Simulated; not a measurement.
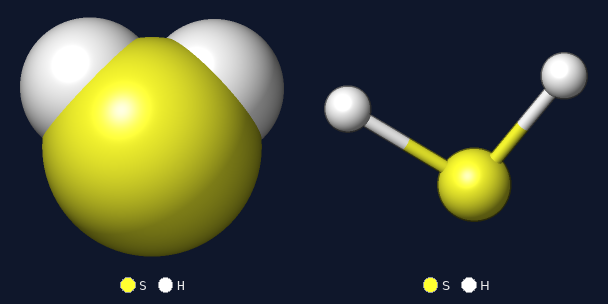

Figure made from data computed with an electronic-structure code.

Two views of one molecule.

What does the picture show?

Formula H2S. The point group is C2v. Coordination: 1 S bent.

Timing: the PBE0-D4/def2-TZVP relaxation behind this (3 atoms in its input) took 0.55 s of wall time on 4 threads of Arm Neoverse V2. The host was shared with other jobs. The program was a development build.
